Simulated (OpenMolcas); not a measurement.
**C2H3Al: single-point calculation (part 1 of 2)**

- system: C2H3Al, SMILES C#[C][AlH2]
- method: CASPT2/ANO-RCC-VDZP, DKH2 (OpenMolcas 26.06)

Some settings of this run were made unusual or wrong on purpose. The geometry comes from this level: PBE0-D4/def2-TZVP.

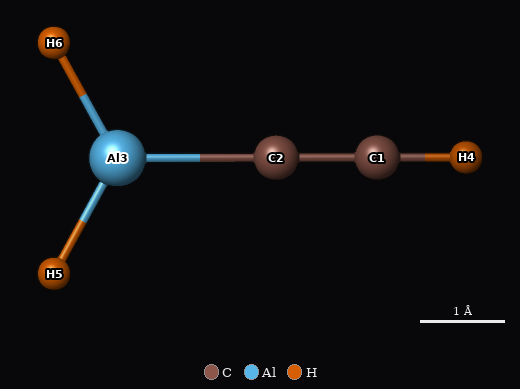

Figure 1. The structure (ball-and-stick view, seen on its broad side; atoms are numbered from 1 in the order of the input). Sticks mark near contacts. Bond lengths as drawn: Al–C 1.91 Å, Al–H 1.58 Å, C–C 1.21 Å and C–H 1.07 Å.

### Input file
```
&gateway
  coord = coord.xyz
  basis = ANO-RCC-VDZP
  group = NoSym
  ricd

&seward

&rasscf
  fileorb = $CurrDir/step2.RasOrb
  spin = 1
  nactel = 2 0 0
  inactive = 13
  ras2 = 3
  orblisting = Nothing

&caspt2
  ipea = 3
```

### File coord.xyz
```
6

C     -0.792800    -1.637600    -0.298100
C     -0.266100    -0.564200    -0.106200
Al     0.564800     1.124200     0.195000
H     -1.257000    -2.583100    -0.467400
H      1.356700     1.804700    -0.990500
H      0.436600     1.792000     1.621000
```

Run on 1 thread of Intel Xeon (Granite Rapids), 64 GiB of memory available, shared host.

Launch command:
```bash
export MOLCAS_MEM=1860
pymolcas step19.inp > step19.log
```

### Log
```
--- Start Module: gateway ---

                                              &GATEWAY

                       available to each process: 1.9 GB of memory, 1 thread

++    Symmetry information:
      ---------------------

                    Character Table for C1

                             E
                    a        1  x, y, xy, Rz, z, xz, Ry, yz, Rx, I
--

++    Basis set information:
      ----------------------

      Basis set label: C.ANO-RCC...3S2P1D.

      Electronic valence basis set:
      ------------------
      Associated Effective Charge   6.000000 au
      Associated Actual Charge      6.000000 au
      Nuclear Model: Point charge

      Shell  nPrim  nBasis  Cartesian Spherical Contaminant
         s      14       3        X
         p       9       2        X
         d       4       1                 X

      Basis set label: AL.ANO-RCC...4S3P1D.

      Electronic valence basis set:
      ------------------
      Associated Effective Charge  13.000000 au
      Associated Actual Charge     13.000000 au
      Nuclear Model: Point charge

      Shell  nPrim  nBasis  Cartesian Spherical Contaminant
         s      17       4        X
         p      12       3        X
         d       5       1                 X

      Basis set label: H.ANO-RCC...2S1P.

      Electronic valence basis set:
      ------------------
      Associated Effective Charge   1.000000 au
      Associated Actual Charge      1.000000 au
      Nuclear Model: Point charge

      Shell  nPrim  nBasis  Cartesian Spherical Contaminant
         s       8       2        X
         p       4       1        X
--

++    Molecular structure info:
      -------------------------

                    ************************************************
                    **** Cartesian Coordinates / bohr, angstrom ****
                    ************************************************

     Center  Label                x              y              z                     x              y              z
        1      C1              -1.498175      -3.094616      -0.563327             -0.792800      -1.637600      -0.298100
        2      C2              -0.502856      -1.066183      -0.200689             -0.266100      -0.564200      -0.106200
        3      AL3              1.067317       2.124430       0.368497              0.564800       1.124200       0.195000
        4      H4              -2.375386      -4.881352      -0.883258             -1.257000      -2.583100      -0.467400
        5      H5               2.563791       3.410389      -1.871774              1.356700       1.804700      -0.990500
        6      H6               0.825054       3.386389       3.063246              0.436600       1.792000       1.621000

                    ***************************************
                    *    InterNuclear Distances / bohr    *
                    ***************************************

               1 C1            2 C2            3 AL3           4 H4            5 H5            6 H6
    1 C1       0.000000
    2 C2       2.288384        0.000000
    3 AL3      5.889693        3.601310        0.000000
    4 H4       2.016006        4.304390        7.905699        0.000000
    5 H5       7.779890        5.677724        2.985287        9.701834        0.000000
    6 H6       7.781571        5.678206        2.985449        9.704290        5.232418        0.000000

                    *******************************************
                    *    InterNuclear Distances / angstrom    *
                    *******************************************

               1 C1            2 C2            3 AL3           4 H4            5 H5            6 H6
    1 C1       0.000000
    2 C2       1.210961        0.000000
    3 AL3      3.116691        1.905731        0.000000
    4 H4       1.066824        2.277785        4.183516        0.000000
    5 H5       4.116940        3.004522        1.579746        5.133990        0.000000
    6 H6       4.117830        3.004777        1.579832        5.135289        2.768877        0.000000

                    **************************************
                    *    Valence Bond Angles / degree    *
                    **************************************
                          Atom centers                 Phi
                      2 C2       1 C1       4 H4       179.98
                      5 H5       3 AL3      6 H6       122.41
--

            Nuclear Potential Energy             69.41046217 au

--- Stop Module: gateway /rc=_RC_ALL_IS_WELL_ ---

--- Start Module: seward ---

                                              &SEWARD

                       available to each process: 1.9 GB of memory, 1 thread

               SEWARD will generate:
                  Multipole Moment integrals up to order  2
                  Kinetic Energy integrals
                  Nuclear Attraction integrals (point charge)
                  One-Electron Hamiltonian integrals
                  Velocity integrals
                  Relativistic Douglas-Kroll-Hess integrals:
                    - Parametrization         : EXP
                    - DKH order of Hamiltonian: 2
                    - DKH order of Properties : 0
                         - multipole moment operators
                         - electric potential operators
                         - contact operators
                  Orbital angular momentum around (  0.1075   0.1726   0.0201 )
                  Velocity quadrupole around (  0.1075   0.1726   0.0201 )
                  Atomic mean-field integrals
                  RI decomposed two-electron repulsion integrals stored Cholesky style
                   - acCD auxiliary basis
                   - CD Threshold:   1.00E-04

                   Integrals are discarded if absolute value <: 1.00E-14
                   Integral cutoff threshold is set to       <: 1.00E-16

            Nuclear Potential Energy             69.41046217 au

      Basis set specifications :
      Symmetry species         a
      Basis functions           61

--- Stop Module: seward /rc=_RC_ALL_IS_WELL_ ---

--- Start Module: rasscf ---

                                              &RASSCF

                       available to each process: 1.9 GB of memory, 1 thread

      Header of the ONEINT file:
      --------------------------

      OrdInt status: non-squared

      Cartesian coordinates in angstrom:
      -----------------------------------------------------
      No.  Label        X            Y            Z
      -----------------------------------------------------
       1   C1        -0.79280000  -1.63760000  -0.29810000
       2   C2        -0.26610000  -0.56420000  -0.10620000
       3   AL3        0.56480000   1.12420000   0.19500000
       4   H4        -1.25700000  -2.58310000  -0.46740000
       5   H5         1.35670000   1.80470000  -0.99050000
       6   H6         0.43660000   1.79200000   1.62100000
      -----------------------------------------------------
      Nuclear repulsion energy =   69.41046217

++    Wave function specifications:
      -----------------------------

      Number of closed shell electrons          26
      Number of electrons in active shells       2
      Max number of holes in RAS1 space          0
      Max nr of electrons in RAS3 space          0
      Number of inactive orbitals               13
      Number of active orbitals                  3
      Number of secondary orbitals              45
      Spin quantum number                      0.0
      State symmetry                             1
--

++    Orbital specifications:
      -----------------------

      Symmetry species                           1
                                                 a
      Frozen orbitals                            0
      Inactive orbitals                         13
      Active orbitals                            3
      RAS1 orbitals                              0
      RAS2 orbitals                              3
      RAS3 orbitals                              0
      Secondary orbitals                        45
      Deleted orbitals                           0
      Number of basis functions                 61
--

++    CI expansion specifications:
      ----------------------------

      Number of CSFs                             6
      Number of spin combinations                6
      Number of determinants                     9
      Number of root(s) required                 1
      Root chosen for geometry opt.              1
      CI root used                               1

      highest root included in the CI            1
      max. size of the explicit Hamiltonian      6
--

++    Optimization specifications:
      ----------------------------

      RASSCF algorithm: LK RI/DF
      Maximum number of macro iterations       200
      Maximum number of SX iterations          100
      Threshold for RASSCF energy            1.000E-08
      Threshold for max MO rotation          1.000E-01
      Threshold for max BLB element          1.000E-04
      Level shift parameter                  5.000E-01
      Make Quasi-Newton update
--

      The MO-coefficients are taken from the file:
      step2.RasOrb
      Title: RASSCF average (pseudo-natural) orbitals

      Total molecular charge    0.00

      ************************************************************************************************************************
      *                                            Wave function control section                                             *
      ************************************************************************************************************************

                                         RASSCF iterations: Energy and convergence statistics
                                         ----------------------------------------------------

          iter iter root      energy       change     param      element    value   shift minimum  type update hh:mm:ss
 Nr of preliminary CI iterations:   1
        1   1    3    1  -319.85207088    0.00E+00  -3.34E-05   13  30 1 -5.83E-06   0.05   0.00    SX    NO    0:00:00
        2   1    3    1  -319.85207088   -2.31E-10  -2.91E-05    8  16 1  1.05E-06   0.05   0.00    SX    NO    0:00:00
        3   1    3    1  -319.85207088   -1.13E-10  -2.55E-05   13  19 1 -1.52E-06   0.05   0.00    SX    NO    0:00:00
        4   1    3    1  -319.85207088   -8.67E-11  -2.24E-05    8  16 1  8.04E-07   0.05   0.00    SX    NO    0:00:00
      Convergence after  4 iterations
        5   1    3    1  -319.85207088   -6.41E-11  -2.24E-05   13  19 1 -7.06E-07   0.05   0.00    SX    NO    0:00:00
```

Timing: the OpenMolcas run behind this (6 atoms in its input) needed 2.5 s of wall time on one thread of Intel Xeon 6975P-C (Granite Rapids). The machine was shared with other jobs.
